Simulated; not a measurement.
## Band extrema and thermoelectric coefficients of In5Ga3As8 (alloy, x = 0.375, one random ordering in a cell of 16 atoms, cell built by hand)

Wanted: the gap, valleys, effective masses and constant-relaxation-time transport of In5Ga3As8 (alloy, x = 0.375, one random ordering in a cell of 16 atoms, cell built by hand).

Main program and level: unnamed code; DFT r2SCAN, scalar-relativistic, plane waves, PAW; PAW set soft_1.

The structure was built from a prototype and need not be the compound's stable phase.

## (1) Set-up

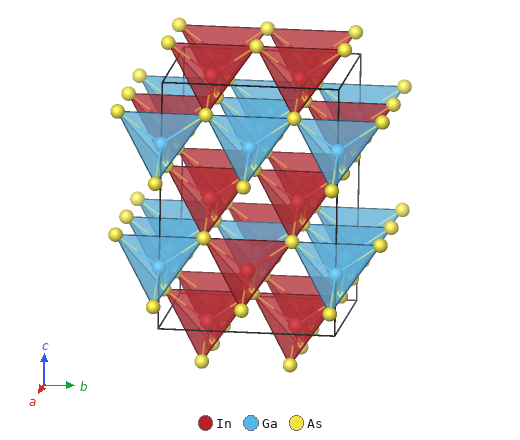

The starting structure, seen slightly off an axis (indium red, gallium blue, arsenic yellow). This picture shows the conventional cell, with its axes. Some periodic images of atoms are drawn too.

## (2) A first look on a coarse mesh

A cheap first run: it tells metal from semiconductor and sets the mesh and the occupations of what follows.

Contents of input.yaml:

```yaml
crystal:
  lattice:
    - [-4.176261, 4.176261, 5.906125]
    - [4.176261, -4.176261, 5.906125]
    - [4.176261, 4.176261, -5.906125]
  atoms:
    - { symbol: In, position: [0.25, 0.75, 0.0] }
    - { symbol: Ga, position: [0.75, 0.75, 0.0] }
    - { symbol: In, position: [0.25, 0.75, 0.5] }
    - { symbol: In, position: [0.75, 0.75, 0.5] }
    - { symbol: In, position: [0.25, 0.25, 0.5] }
    - { symbol: Ga, position: [0.75, 0.25, 0.5] }
    - { symbol: Ga, position: [0.25, 0.25, 0.0] }
    - { symbol: In, position: [0.75, 0.25, 0.0] }
    - { symbol: As, position: [0.375, 0.625, 0.75] }
    - { symbol: As, position: [0.875, 0.625, 0.75] }
    - { symbol: As, position: [0.375, 0.625, 0.25] }
    - { symbol: As, position: [0.875, 0.625, 0.25] }
    - { symbol: As, position: [0.375, 0.125, 0.25] }
    - { symbol: As, position: [0.875, 0.125, 0.25] }
    - { symbol: As, position: [0.375, 0.125, 0.75] }
    - { symbol: As, position: [0.875, 0.125, 0.75] }
kpoints:
  mp_grid: { grid: [4, 4, 4] }
hamiltonian:
  xc: r2scan
  pseudopotentials: { kind: paw, paw: { folder: soft_1 } }
scf:
  occupations: { method: gaussian, width: 0.1 }
output:
  forces: true
  stress: true
  eigenvalues: true
```

Launch:

```sh
$ dft run input.yaml --threads 4 --pin off --max-ram 10240MiB --backend cpu --events-out ev --progress --plain --runs-dir out
```

Numbers of over 12 decimals in the logs are rounded to 6 here.

The program printed:

```text
Engine: dft, x86_64-unknown-linux-gnu
Pseudopotentials: kind: paw
Pseudopotential: In, paw, valence charge 13, recommended cutoff 500 eV (meta_gga), soft_1/In.paw
Pseudopotential: Ga, paw, valence charge 13, recommended cutoff 500 eV (meta_gga), soft_1/Ga.paw
Pseudopotential: As, paw, valence charge 15, recommended cutoff 500 eV (meta_gga), soft_1/As.paw
Functional definition: r2SCAN
  parameter k0 = 0.174
  parameter k1 = 0.065
  parameter a1 = 4.9479
  exchange = r2scan_x(k0 = k0, k1 = k1, a1 = a1)
  correlation = r2scan_c
Crystal: 16 atoms, lattice volume = 412.039 Å³
Basis set: ecut = 500 eV, 10417 PW (Γ), exchange–correlation on 256×256×256 points (64 copies of the dense FFT grid, shifted against one another)
Bands: 135, of which v1, the nominal top of the filled ones, is band 112 counted from 1 (111 counted from 0)
Symmetry: 8 space group operations
Space group: I-4m2 (ITA 119), of the structure as read, at distance tolerance 7.4e-5 Å
k-points: 13 of 64 (time reversal used)
Non-local potential: In, projectors of the file, l = 0: 2, l = 1: 2, l = 2: 2, l = 3: 1
Non-local potential: Ga, projectors of the file, l = 0: 2, l = 1: 2, l = 2: 3, l = 3: 1
Non-local potential: As, projectors of the file, l = 0: 2, l = 1: 2, l = 2: 3, l = 3: 1
PAW form: soft (Blöchl's): semilocal exchange-correlation on the pseudo side does not see the compensation charge
PAW frozen core: In, regenerated for the run's functional (the file was generated under x = pbe(κ = 0.804, μ = 0.219515), c = pbe(β = 0.066725))
PAW frozen core: Ga, regenerated for the run's functional (the file was generated under x = pbe(κ = 0.804, μ = 0.219515), c = pbe(β = 0.066725))
PAW frozen core: As, regenerated for the run's functional (the file was generated under x = pbe(κ = 0.804, μ = 0.219515), c = pbe(β = 0.066725))
PAW one-centre angular grid: In, 590 points (default); XC on 160 Gauss nodes
PAW one-centre angular grid: Ga, 590 points (default); XC on 160 Gauss nodes
PAW one-centre angular grid: As, 590 points (default); XC on 160 Gauss nodes
Initial density: superposition of atomic densities (chi_scale 0.1, normalization cell, long waves kept (reshape's long-wave potential 0.01 eV rms))
Initial wavefunctions: pseudopotential atomic-orbital guess
Functional: x = r2scan, c = r2scan; τ floored in thin density (d = 2e-4 eV/Å³)
iter 1 solved again at ethr=1.78e-3 eV; its pass at ethr=3.10e-3 eV (dr2=3.99e0 eV) is discarded
SCF iter   1: F=—  HF=-78352.452847 eV  |F-HF|=—  |Δ(HF+E_count)|=         —  Δρ=3.85e-2  dr2=3.98e0  dr2_τ=8.92e-2  ethr=1.78e-3  ⟨swp⟩=1.2  Hψ=8858  notcnv=0
preconditioner: auto → Resta (q_TF=auto, 2.465 Å⁻¹)  ε∞=3.1  [insulator: Δε(μ)=0.252 eV  Ē_g=14.996 eV  σ=0.100 eV  W_gap=0.92  n_scr=112 (ndim 8)  ℏωp=22.0 eV  f_vac=0.005  D(μ)=0.12/eV (n_scr^D=0)  ε∞_Penn≈3.1]
SCF iter   2: F=—  HF=-78352.518711 eV  |F-HF|=—  |Δ(HF+E_count)|=   6.59e-2  Δρ=2.17e-2  dr2=1.38e0  dr2_τ=8.27e-3  ethr=1.78e-3  ⟨swp⟩=2.8  Hψ=2078  notcnv=0
SCF iter   3: F=—  HF=-78352.566958 eV  |F-HF|=—  |Δ(HF+E_count)|=   4.82e-2  Δρ=3.19e-3  dr2=5.15e-2  dr2_τ=9.20e-4  ethr=6.17e-4  ⟨swp⟩=4.2  Hψ=3612  notcnv=0
SCF iter   4: F=—  HF=-78352.528942 eV  |F-HF|=—  |Δ(HF+E_count)|=   3.80e-2  Δρ=1.82e-3  dr2=1.20e-2  dr2_τ=1.13e-4  ethr=2.30e-5  ⟨swp⟩=2.0  Hψ=3491  notcnv=0  defer=7
SCF iter   5: F=—  HF=-78352.534000 eV  |F-HF|=—  |Δ(HF+E_count)|=   5.06e-3  Δρ=4.96e-4  dr2=1.13e-3  dr2_τ=2.41e-5  ethr=5.34e-6  ⟨swp⟩=2.0  Hψ=2933  notcnv=0  defer=7
SCF iter   6: F=—  HF=-78352.532647 eV  |F-HF|=—  |Δ(HF+E_count)|=   1.35e-3  Δρ=1.52e-4  dr2=8.51e-5  dr2_τ=3.18e-6  ethr=5.06e-7  ⟨swp⟩=2.0  Hψ=3193  notcnv=0  defer=7
SCF iter   7: F=—  HF=-78352.532500 eV  |F-HF|=—  |Δ(HF+E_count)|=   1.47e-4  Δρ=5.96e-5  dr2=1.22e-5  dr2_τ=1.90e-7  ethr=3.80e-8  ⟨swp⟩=2.0  Hψ=2933  notcnv=0  defer=7
SCF iter   8: F=—  HF=-78352.532511 eV  |F-HF|=—  |Δ(HF+E_count)|=   1.14e-5  Δρ=1.60e-5  dr2=9.17e-7  dr2_τ=1.67e-8  ethr=5.43e-9  ⟨swp⟩=2.0  Hψ=2933  notcnv=0  defer=7
SCF iter   9: F=—  HF=-78352.532511 eV  |F-HF|=—  |Δ(HF+E_count)|=   4.53e-8  Δρ=3.87e-6  dr2=8.93e-8  dr2_τ=2.57e-9  ethr=4.46e-11  ⟨swp⟩=5.2  Hψ=8102  notcnv=0
SCF iter  10: F=-78352.532511 eV  HF=-78352.532511 eV  |F-HF|=3.04e-9  |Δ(HF+E_count)|=   6.69e-8  Δρ=1.63e-6  dr2=1.36e-8  dr2_τ=3.06e-10  ethr=3.99e-11  ⟨swp⟩=4.2  Hψ=6230  notcnv=0
SCF 1 converged in 10 iterations: F = -78352.532511 eV  dr2 = 1.36e-8
  greatest PAW one-centre occupation: 0.999 electrons in one spin orbital (limit 2), on the As atom at site 9 (counted from 0), in its partial waves of l = 2
SCF converged after 10 iterations
Free energy (F): -78352.532511 eV
Harris-Foulkes:  -78352.532511 eV  (|F-HF|=3.04e-9)
Internal energy: -78352.532308 eV  (E = F + TS)
E sigma→0 (E₀):  -78352.532409 eV
Entropy (-TS):   -0.000203 eV (-0.013 meV/atom)
Fermi energy:    7.713218 eV
--- Per-component energies (eV) ---
  E_band       = -2696.530190
  E_kinetic    = 2212.740391
  E_local      = -28466.324289  (includes V_loc(G=0)·N_el)
  E_nonlocal   = -1781.977703
  E_hartree    = 15116.664876
  E_xc         = -1359.702162
  E_vxc        = -1273.466112  (∫ρ·V_xc dr)
  E_paw        = -43398.059065  (= ΣΔE_a)
  E_vpaw       = -3695.530594  (= ΣTr[D̂ρ^β])
  E_aug_tail   = -0.000169  (compensation charges beyond the density's cutoff)
  E_vtau       = 74.698094  (kinetic-family band-sum trace: ∫τ·v_τ [+ j·A + Jᵃ·Aᵃ] dr)
  E_ewald      = -20667.083584
  E_core_change = -8.790602  (= ΣΔE_core)
  E_smearing   = -0.000203  (= −TS)
  E_closure    = 0.000000  (closes the sum)
  Σ components = -78352.532511   (vs F -78352.532511, Δ=0.00e0)
--- Forces (eV/Å), atoms counted from 1 ---
  atom   1  In    -0.06059694     0.06059694     0.00000000
  atom   2  Ga     0.00000000    -0.00000000    -0.07850849
  atom   3  In     0.00000000     0.00000000     0.00000000
  atom   4  In    -0.06059694    -0.06059694     0.00000000
  atom   5  In     0.06059694     0.06059694     0.00000000
  atom   6  Ga     0.00000000     0.00000000     0.00000000
  atom   7  Ga    -0.00000000    -0.00000000     0.07850849
  atom   8  In     0.06059694    -0.06059694     0.00000000
  atom   9  As    -0.00000000     0.97077289     0.68594752
  atom  10  As    -0.00044577    -0.00000000    -1.37728129
  atom  11  As    -0.97077289    -0.00000000    -0.68594752
  atom  12  As    -0.00000000    -0.97077289     0.68594752
  atom  13  As    -0.00000000     0.00044577     1.37728129
  atom  14  As     0.00044577    -0.00000000    -1.37728129
  atom  15  As     0.97077289    -0.00000000    -0.68594752
  atom  16  As    -0.00000000    -0.00044577     1.37728129
  max |Σ_I F_I| component: 2.15e-16 eV/Å
--- Stress (GPa, compression-positive) ---
        2.035328       0.000000       0.000000
        0.000000       2.035328       0.000000
        0.000000       0.000000       1.978980
  P = ⅓ Tr σ = 2.0165 GPa (20.165 kbar)
--- Band table (eV; the first three rows and the last of 13) ---
  k-point 0: bands = [... 108 lower, 6.5317, 7.5329, 7.5354, 7.5354, 7.8627, 8.3075, 8.6817, 9.1643, ... 19 higher]
  k-point 1: bands = [... 108 lower, 6.4154, 6.4607, 6.9486, 6.9499, 9.3568, 9.3821, 9.5174, 9.8656, ... 19 higher]
  k-point 2: bands = [... 108 lower, 6.3710, 6.3764, 6.4058, 6.4162, 9.9057, 9.9275, 10.1558, 10.4400, ... 19 higher]
  k-point 12: bands = [... 108 lower, 6.3440, 6.3440, 6.4395, 6.4449, 9.7572, 10.0000, 10.1288, 10.3754, ... 19 higher]
```

The job ended after 2.8 min (4 threads of Intel Xeon at 2.50GHz (Skylake/Cascade Lake), shared host; peak memory 2.6 GiB).

The column dr2 measures how far the density is from self-consistency, as an energy; F and HF (Harris–Foulkes) agree once it is small.

This step gave:

* free energy: -78352.5325 eV
* energy at zero smearing: -78352.5324 eV
* pressure: 2.017 GPa
* energy per atom: -4897.0333 eV
* volume per atom: 25.75 Å³/atom
* VBM k: 0, 0, 0
* CBM k: 0, 0, 0
* gap on the ground-state mesh: 0.3273 eV
* direct gap on the ground-state mesh: 0.3273 eV

Force by atom:

```
atom  x (eV/Å)  y (eV/Å)  z (eV/Å)  size
 In1     -0.06      0.06      0.00  0.09
 Ga2      0.00      0.00     -0.08  0.08
 In3      0.00      0.00      0.00  0.00
 In4     -0.06     -0.06      0.00  0.09
 In5      0.06      0.06      0.00  0.09
 Ga6      0.00      0.00      0.00  0.00
 Ga7      0.00      0.00      0.08  0.08
 In8      0.06     -0.06      0.00  0.09
 As9      0.00      0.97      0.69  1.19
As10      0.00      0.00     -1.38  1.38
As11     -0.97      0.00     -0.69  1.19
As12      0.00     -0.97      0.69  1.19
As13      0.00      0.00      1.38  1.38
As14      0.00      0.00     -1.38  1.38
As15      0.97      0.00     -0.69  1.19
As16      0.00      0.00      1.38  1.38
```

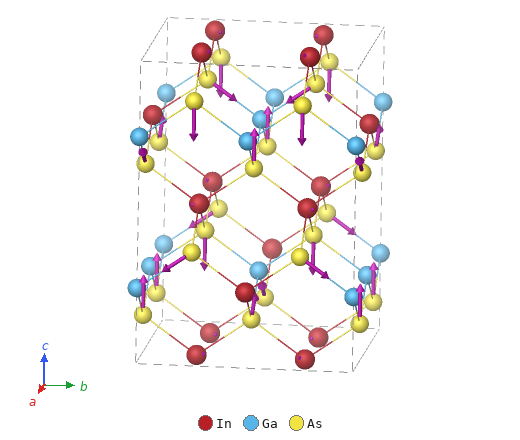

Force as arrows, the longest 1.38 eV/Å. Some periodic images of atoms are drawn too.

The cell starts compressed (2.0 GPa), and the mesh shows a gap of 0.33 eV.

[end of part 1 of 4]

[Launcher and loader lines and one remark on files are left out of these logs.]

[Logs are printed without paths, hosts, clocks, repeated set-up lines and the standing remarks that a program may print on its own settings, such as how far it seeks lower states.]

[Hosts, paths, dates, database ids (printed as entryN), source tags and the programs' standing remarks are cut or masked in the printed files.]
